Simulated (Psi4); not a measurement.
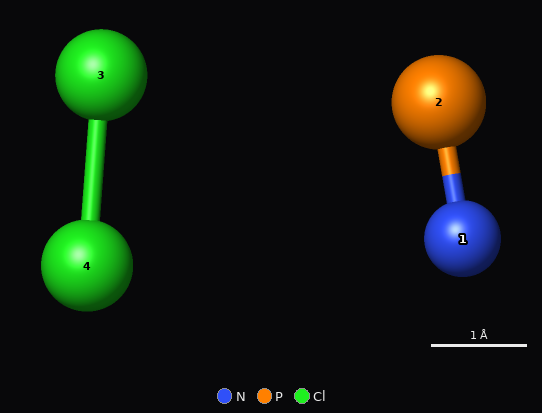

Figure 1. The structure as given in the input (ball-and-stick view, seen on its broad side; atoms are numbered from 1 in the order of the input). Bond lengths as drawn: Cl–Cl 2.01 Å and N–P 1.46 Å.

# Interaction calculation, with input and output: PNCl2 (part 1 of 2)

System: PNCl2.
Method: SCAN/def2-SVPD, RKS (Psi4 1.11).

The geometry comes from this level: GFN2-xTB.

**The program's output**
```
Psi4 1.11 release

  //>>>>>>>>>>>>>>>>>>>>>>>>>>>>>>>>>>>//
  //   ManyBody Setup: N-Body Levels 2 //
  //<<<<<<<<<<<<<<<<<<<<<<<<<<<<<<<<<<<//

    Model chemistry "(auto)" (§A):          5
        Number of 1-body computations:      4 (nocp: 2, cp: 2, vmfc_compute: 0)
        Number of 2-body computations:      1 (nocp: 1, cp: 1, vmfc_compute: 0)

    -----------------------------------------------------------------------
                               Psi4 1.11 release

    h
    h
    h

    -----------------------------------------------------------------------

    Memory:     1.5 GiB
    Threads:    1
                ecpint, einsums, f̶o̶r̶t̶e̶, gauxc, gcp, g̶d̶m̶a̶, geometric, g̶p̶u̶_̶d̶f̶c̶c̶,
                i̶n̶t̶e̶g̶r̶a̶t̶o̶r̶x̶x̶, i̶p̶i̶, libefp, m̶d̶i̶, m̶p̶2̶d̶, m̶r̶c̶c̶, ooo,
                o̶p̶e̶n̶f̶e̶r̶m̶i̶o̶n̶p̶s̶i̶4̶, pcmsolver, p̶s̶i̶4̶f̶o̶c̶k̶c̶i̶, p̶s̶i̶x̶a̶s̶,
                p̶y̶e̶i̶n̶s̶u̶m̶s̶, r̶e̶s̶p̶, s̶i̶m̶i̶n̶t̶, s̶n̶s̶m̶p̶2̶,
                v̶2̶r̶d̶m̶_̶c̶a̶s̶s̶c̶f̶

   => Loading Basis Set <=

    Name: DEF2-SVPD
    Role: ORBITAL
    Keyword: BASIS

         ---------------------------------------------------------
                                   SCF
                              RKS Reference
                        1 Threads,   1525 MiB Core
         ---------------------------------------------------------

  ==> Geometry <==

    Molecular point group: c1
    Full point group: C1

    Geometry (in Bohr), charge = 0, multiplicity = 1:

       Center              X                  Y                   Z               Mass
    ------------   -----------------  -----------------  -----------------  -----------------
         N           -2.422383228441     2.603494580304     0.607792613731    14.003074004430
         P           -1.365667276346     1.096759248693     2.661093432608    30.973761998420

  Running in c1 symmetry.

  Rotational constants: A =      0.82108  B =      0.14221  C =      0.12122 [cm^-1]
  Rotational constants: A =  24615.27554  B =   4263.47352  C =   3634.04160 [MHz]
  Nuclear repulsion =   38.080127785028139

  Charge       = 0
  Multiplicity = 1
  Electrons    = 22
  Nalpha       = 11
  Nbeta        = 11

  ==> Algorithm <==

  SCF Algorithm Type is DF.
  DIIS enabled.
  MOM disabled.
  Fractional occupation disabled.
  Guess Type is SAD.
  Energy threshold   = 1.00e-06
  Density threshold  = 1.00e-06
  Integral threshold = 1.00e-12

  ==> Primary Basis <==

  Basis Set: DEF2-SVPD
    Blend: DEF2-SVPD
    Number of shells: 18
    Number of basis functions: 44
    Number of Cartesian functions: 48
    Spherical Harmonics?: true
    Max angular momentum: 2

  ==> DFT Potential <==

   => LibXC <=

    Version 7.1.2

   => Composite Functional: SCAN <=

    Deriv               =              1
    GGA                 =           TRUE
    Meta                =           TRUE

    Exchange Hybrid     =          FALSE
    MP2 Hybrid          =          FALSE

   => Exchange Functionals <=

    1.0000   XC_MGGA_X_SCAN

   => Correlation Functionals <=

    1.0000   XC_MGGA_C_SCAN

   => LibXC Density Thresholds  <==

    XC_MGGA_C_SCAN:  1.00E-15
    XC_MGGA_X_SCAN:  1.00E-15

   => Molecular Quadrature <=

    Radial Scheme          =       TREUTLER
    Pruning Scheme         =           NONE
    Nuclear Scheme         =       TREUTLER

    Blocking Scheme        =         OCTREE
    BS radius alpha        =              1
    Pruning alpha          =              1
    Radial Points          =             75
    Spherical Points       =            302
    Total Points           =          43311
    Total Blocks           =            400
    Max Points             =            252
    Max Functions          =             44
    Weights Tolerance      =       1.00E-15

   => Loading Basis Set <=

    Name: (DEF2-SVPD AUX)
    Role: JKFIT
    Keyword: DF_BASIS_SCF

  ==> Integral Setup <==

  DFHelper Memory: AOs need 0.004 GiB; user supplied 0.989 GiB.
  SCF_SUBTYPE=INCORE selected. In-core MEM_DF algorithm will be used.
  Using in-core AOs.

  ==> MemDFJK: Density-Fitted J/K Matrices <==

    J tasked:                   Yes
    K tasked:                    No
    wK tasked:                   No
    Memory [MiB]:              1012
    Algorithm:                 Core
    Schwarz Cutoff:           1E-12
    Mask sparsity (%):       0.1033
    Fitting Condition:        1E-10

   => Auxiliary Basis Set <=

  Basis Set: (DEF2-SVPD AUX)
    Blend: DEF2-UNIVERSAL-JKFIT
    Number of shells: 63
    Number of basis functions: 205
    Number of Cartesian functions: 248
    Spherical Harmonics?: true
    Max angular momentum: 4

  Cached 100.0% of DFT collocation blocks in 0.129 [GiB].

  Minimum eigenvalue in the overlap matrix is 3.6149447490E-03.
  Reciprocal condition number of the overlap matrix is 7.8668813823E-04.
    Using symmetric orthogonalization.

  ==> Pre-Iterations <==

  SCF Guess: Superposition of Atomic Densities via on-the-fly atomic UHF (no occupation information).

   -------------------------
    Irrep   Nso     Nmo
   -------------------------
     A         44      44
   -------------------------
    Total      44      44
   -------------------------

  ==> Iterations <==

                           Total Energy        Delta E     RMS |[F,P]|

   @DF-RKS iter SAD:  -395.54526244598071   -3.95545e+02   0.00000e+00
   @DF-RKS iter   1:  -395.49892359957823    4.63388e-02   2.01041e-02 DIIS/ADIIS
   @DF-RKS iter   2:  -392.19000864284800    3.30891e+00   4.57909e-02 DIIS/ADIIS
   @DF-RKS iter   3:  -395.82670280408712   -3.63669e+00   9.06346e-03 DIIS/ADIIS
   @DF-RKS iter   4:  -395.89857080270855   -7.18680e-02   2.00768e-03 DIIS/ADIIS
   @DF-RKS iter   5:  -395.90222099091676   -3.65019e-03   1.00316e-03 DIIS/ADIIS
   @DF-RKS iter   6:  -395.90316919269071   -9.48202e-04   1.24902e-04 DIIS/ADIIS
   @DF-RKS iter   7:  -395.90318561302195   -1.64203e-05   4.76774e-05 DIIS
   @DF-RKS iter   8:  -395.90318795208304   -2.33906e-06   2.58628e-06 DIIS
   @DF-RKS iter   9:  -395.90318795906148   -6.97844e-09   1.48985e-07 DIIS
  Energy and wave function converged.

  ==> Post-Iterations <==

   Electrons on quadrature grid:
      Ntotal   =   21.9999983050 ; deviation = -1.695e-06

    Orbital Energies [Eh]
    ---------------------

    Doubly Occupied:

       1A    -76.824354     2A    -14.188122     3A     -6.529979
       4A     -4.676779     5A     -4.676779     6A     -4.668681
       7A     -0.825789     8A     -0.459172     9A     -0.321767
      10A     -0.321767    11A     -0.296182

    Virtual:

      12A     -0.112222    13A     -0.112222    14A      0.039862
      15A      0.094156    16A      0.147554    17A      0.147558
      18A      0.240266    19A      0.244021    20A      0.244021
      21A      0.362479    22A      0.378596    23A      0.378596
      24A      0.408440    25A      0.484877    26A      0.484888
      27A      0.587399    28A      0.595011    29A      0.595011
      30A      0.708660    31A      0.708718    32A      0.831920
      33A      0.831920    34A      0.936958    35A      1.083718
      36A      1.124868    37A      1.124868    38A      1.148837
      39A      1.308717    40A      2.379361    41A      2.379412
      42A      2.421978    43A      2.421978    44A      3.038135

    Final Occupation by Irrep:
              A
    DOCC [    11 ]
    NA   [    11 ]
    NB   [    11 ]

  @DF-RKS Final Energy:  -395.90318795906148

   => Energetics <=

    Nuclear Repulsion Energy =             38.0801277850281394
    One-Electron Energy =                -621.2636925152470440
    Two-Electron Energy =                 217.3225228025532942
    DFT Exchange-Correlation Energy =     -30.0421460313958519
    Empirical Dispersion Energy =           0.0000000000000000
    VV10 Nonlocal Energy =                  0.0000000000000000
    Total Energy =                       -395.9031879590614835

Computation Completed

Properties will be evaluated at   0.000000,   0.000000,   0.000000 [a0]

Properties computed using the SCF density matrix

 Multipole Moments:

 ------------------------------------------------------------------------------------
     Multipole            Electronic (a.u.)      Nuclear  (a.u.)        Total (a.u.)
 ------------------------------------------------------------------------------------

 L = 1.  Multiply by 2.5417464519 to convert [e a0] to [Debye]
 Dipole X            :         37.8548905          -37.4416917            0.4131988
 Dipole Y            :        -35.2650169           34.6758508           -0.5891661
 Dipole Z            :        -43.3680648           44.1709498            0.8028850
 Magnitude           :                                                    1.0781809

 ------------------------------------------------------------------------------------

	total time  =          2 seconds =       0.03 minutes

    Psi4 run time: 0:00:01.93

    -----------------------------------------------------------------------
                               Psi4 1.11 release

    h
    h
    h

    -----------------------------------------------------------------------

    Memory:     1.5 GiB
    Threads:    1
                ecpint, einsums, f̶o̶r̶t̶e̶, gauxc, gcp, g̶d̶m̶a̶, geometric, g̶p̶u̶_̶d̶f̶c̶c̶,
                i̶n̶t̶e̶g̶r̶a̶t̶o̶r̶x̶x̶, i̶p̶i̶, libefp, m̶d̶i̶, m̶p̶2̶d̶, m̶r̶c̶c̶, ooo,
                o̶p̶e̶n̶f̶e̶r̶m̶i̶o̶n̶p̶s̶i̶4̶, pcmsolver, p̶s̶i̶4̶f̶o̶c̶k̶c̶i̶, p̶s̶i̶x̶a̶s̶,
                p̶y̶e̶i̶n̶s̶u̶m̶s̶, r̶e̶s̶p̶, s̶i̶m̶i̶n̶t̶, s̶n̶s̶m̶p̶2̶,
                v̶2̶r̶d̶m̶_̶c̶a̶s̶s̶c̶f̶

  ==> Geometry <==

    Molecular point group: c1
    Full point group: C1

    Geometry (in Bohr), charge = 0, multiplicity = 1:

       Center              X                  Y                   Z               Mass
    ------------   -----------------  -----------------  -----------------  -----------------
         CL           2.951619927136    -3.084033036747    -0.416155487348    34.968852682000
         CL           1.909095818244    -1.664036134294    -3.778375107024    34.968852682000

  Running in c1 symmetry.

  Rotational constants: A =      0.24075  B =      0.05391  C =      0.04404 [cm^-1]
  Rotational constants: A =   7217.44736  B =   1616.06548  C =   1320.41100 [MHz]
  Nuclear repulsion =   76.137652435248739

  Charge       = 0
  Multiplicity = 1
  Electrons    = 34
  Nalpha       = 17
  Nbeta        = 17

  ==> Primary Basis <==

  Basis Set: DEF2-SVPD
    Blend: DEF2-SVPD
    Number of shells: 22
    Number of basis functions: 54
    Number of Cartesian functions: 58
    Spherical Harmonics?: true
    Max angular momentum: 2

   => Molecular Quadrature <=

    Radial Scheme          =       TREUTLER
    Pruning Scheme         =           NONE
    Nuclear Scheme         =       TREUTLER

    Blocking Scheme        =         OCTREE
    BS radius alpha        =              1
    Pruning alpha          =              1
    Radial Points          =             75
    Spherical Points       =            302
    Total Points           =          43508
    Total Blocks           =            414
    Max Points             =            255
    Max Functions          =             53
    Weights Tolerance      =       1.00E-15

  ==> Integral Setup <==

  DFHelper Memory: AOs need 0.007 GiB; user supplied 0.973 GiB.
  SCF_SUBTYPE=INCORE selected. In-core MEM_DF algorithm will be used.
  Using in-core AOs.

  ==> MemDFJK: Density-Fitted J/K Matrices <==

    J tasked:                   Yes
    K tasked:                    No
    wK tasked:                   No
    Memory [MiB]:               996
    Algorithm:                 Core
    Schwarz Cutoff:           1E-12
    Mask sparsity (%):       0.6173
    Fitting Condition:        1E-10

   => Auxiliary Basis Set <=

  Basis Set: (DEF2-SVPD AUX)
    Blend: DEF2-UNIVERSAL-JKFIT
    Number of shells: 76
    Number of basis functions: 256
    Number of Cartesian functions: 310
    Spherical Harmonics?: true
    Max angular momentum: 4

  Cached 100.0% of DFT collocation blocks in 0.145 [GiB].

  Minimum eigenvalue in the overlap matrix is 2.3987062367E-03.
  Reciprocal condition number of the overlap matrix is 5.7690915449E-04.
    Using symmetric orthogonalization.

  ==> Pre-Iterations <==

  SCF Guess: Superposition of Atomic Densities via on-the-fly atomic UHF (no occupation information).

   -------------------------
    Irrep   Nso     Nmo
   -------------------------
     A         54      54
   -------------------------
    Total      54      54
   -------------------------

  ==> Iterations <==

                           Total Energy        Delta E     RMS |[F,P]|

   @DF-RKS iter SAD:  -920.15127848769714   -9.20151e+02   0.00000e+00
   @DF-RKS iter   1:  -920.15072061713067    5.57871e-04   2.92465e-03 DIIS/ADIIS
   @DF-RKS iter   2:  -920.15847619220256   -7.75558e-03   1.69065e-03 DIIS/ADIIS
   @DF-RKS iter   3:  -920.16213305105305   -3.65686e-03   1.75431e-04 DIIS/ADIIS
   @DF-RKS iter   4:  -920.16216956759695   -3.65165e-05   8.49825e-05 DIIS
   @DF-RKS iter   5:  -920.16218168778653   -1.21202e-05   2.23350e-06 DIIS
   @DF-RKS iter   6:  -920.16218169706224   -9.27571e-09   7.08393e-08 DIIS
  Energy and wave function converged.

  ==> Post-Iterations <==

   Electrons on quadrature grid:
      Ntotal   =   33.9999984115 ; deviation = -1.588e-06

    Final Occupation by Irrep:
              A
    DOCC [    17 ]
    NA   [    17 ]
    NB   [    17 ]

  @DF-RKS Final Energy:  -920.16218169706224

   => Energetics <=

    Nuclear Repulsion Energy =             76.1376524352487394
    One-Electron Energy =               -1420.6908383493298516
    Two-Electron Energy =                 480.8888485492132645
    DFT Exchange-Correlation Energy =     -56.4978443321943544
    Empirical Dispersion Energy =           0.0000000000000000
    VV10 Nonlocal Energy =                  0.0000000000000000
    Total Energy =                       -920.1621816970622376

Computation Completed

Properties will be evaluated at   0.000000,   0.000000,   0.000000 [a0]

Properties computed using the SCF density matrix

 Multipole Moments:

 ------------------------------------------------------------------------------------
     Multipole            Electronic (a.u.)      Nuclear  (a.u.)        Total (a.u.)
 ------------------------------------------------------------------------------------

 L = 1.  Multiply by 2.5417464519 to convert [e a0] to [Debye]
 Dipole X            :        -82.6321677           82.6321677           -0.0000000
 Dipole Y            :         80.7171759          -80.7171759            0.0000000
 Dipole Z            :         71.3070201          -71.3070201           -0.0000000
 Magnitude           :                                                    0.0000000

 ------------------------------------------------------------------------------------

	total time  =          2 seconds =       0.03 minutes

    Psi4 run time: 0:00:01.31

    -----------------------------------------------------------------------
                               Psi4 1.11 release

    h
    h
    h

    -----------------------------------------------------------------------
```

The Psi4 run behind this (4 atoms in its input) took 20 s of wall time on one thread of Intel Xeon at 2.6 GHz (Ice Lake). The command was `psi4 -n 1 cl2np.inp cl2np.out`. The host was shared with other jobs, which can slow a run.
